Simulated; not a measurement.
# B2Se: what a guessed cell relaxes into

Aim: relax a trial structure of B2Se and see where it ends.

Method: DFT PBE, scalar-relativistic, plane waves, PAW.

## 1. The system as given

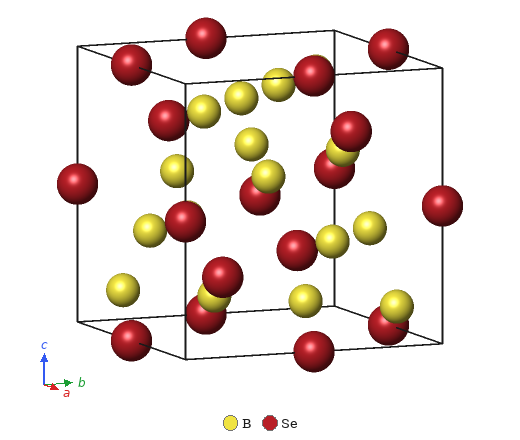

The starting structure, seen slightly off an axis (boron yellow, selenium red). The cell drawn here is the conventional one.

Structure file:

```
B Se
1.0
     0.00000    3.58082    3.58082
     3.58082    0.00000    3.58082
     3.58082    3.58082    0.00000
B Se
4 2
Cartesian
  0.8952 0.8952 0.8952
  0.8952 2.6856 2.6856
  2.6856 2.6856 0.8952
  2.6856 0.8952 2.6856
  3.5808 3.5808 3.5808
  5.3712 5.3712 5.3712
```

Recipe of the guess: species swapped into a database cell of HoMn2 (Fd-3m, No. 227), with Se on the Ho sites and B on the Mn sites. Lengths come from tabulated atomic sizes and are only a guess.

## 2. A first look at the guess

Input file input.yaml:

```yaml
crystal:
  lattice:
    - [0.0, 3.58082472, 3.58082472]
    - [3.58082472, 0.0, 3.58082472]
    - [3.58082472, 3.58082472, 0.0]
  atoms:
    - { symbol: B, position: [0.125, 0.125, 0.125] }
    - { symbol: B, position: [0.625, 0.125, 0.125] }
    - { symbol: B, position: [0.125, 0.125, 0.625] }
    - { symbol: B, position: [0.125, 0.625, 0.125] }
    - { symbol: Se, position: [0.5, 0.5, 0.5] }
    - { symbol: Se, position: [0.75, 0.75, 0.75] }
basis:
  ecutwfc: 420
kpoints:
  mp_grid: { grid: [4, 4, 4] }
hamiltonian:
  xc: pbe
scf:
  occupations: { method: gaussian, width: 0.1 }
  lower_state_search: "off"
output:
  forces: true
  stress: true
  eigenvalues: true
```

Started as:

```sh
$ dft run input.yaml --threads 1 --pin off --max-ram 2560MiB --backend cpu --events-out ev --progress --plain --runs-dir out
```

Log (excerpt; [...] marks lines left out):

```text
Warning: RAYON_NUM_THREADS=1 ignored (pool sized by the plan → 1); use --threads N
[...]
Pseudopotentials: kind: paw
Pseudopotential: B, paw, valence charge 3, recommended cutoff 420 eV (normal), B.paw
Pseudopotential: Se, paw, valence charge 16, recommended cutoff 420 eV (normal), Se.paw
Functional definition: PBE
[...]
Crystal: 6 atoms, lattice volume = 91.829 Å³
Basis set: ecut = 420 eV, 1807 PW (Γ), exchange–correlation on 72×72×72 points (8 copies of the dense FFT grid, shifted against one another)
Bands: 28, of which v1, the nominal top of the filled ones, is band 22 counted from 1 (21 counted from 0)
Symmetry: 48 space group operations
Space group: Fd-3m (ITA 227), of the structure as read, at distance tolerance 4.5e-5 Å
[...]
Free energy (F): -11547.952599 eV
[...]
E sigma→0 (E₀):  -11547.947033 eV
Entropy (-TS):   -0.011132 eV (-1.855 meV/atom)
Fermi energy:    7.230222 eV
[...]
--- Forces (eV/Å), atoms counted from 1 ---
  atom   1  B     -0.00000000    -0.00000000     0.00000000
  atom   2  B     -0.00000000    -0.00000000    -0.00000000
  atom   3  B     -0.00000000    -0.00000000     0.00000000
  atom   4  B     -0.00000000    -0.00000000     0.00000000
  atom   5  Se     0.00000000    -0.00000000    -0.00000000
  atom   6  Se    -0.00000000     0.00000000     0.00000000
[...]
--- Stress (GPa, compression-positive) ---
      -13.570879      -0.000000      -0.000000
       -0.000000     -13.570879       0.000000
       -0.000000       0.000000     -13.570879
  P = ⅓ Tr σ = -13.5709 GPa (-135.709 kbar)
--- Band table (eV; the first three rows and the last of 8) ---
[... band rows left out ...]
[...]
```

Wall time 2.4 s (1 thread of Arm Neoverse N1, shared host); peak memory 0.32 GiB.

Read-out: pressure -13.6 GPa, largest force 0.00 eV/Å, gap on this mesh none (metal). A cheap, loose relaxation comes first.

[end of part 1 of 3]
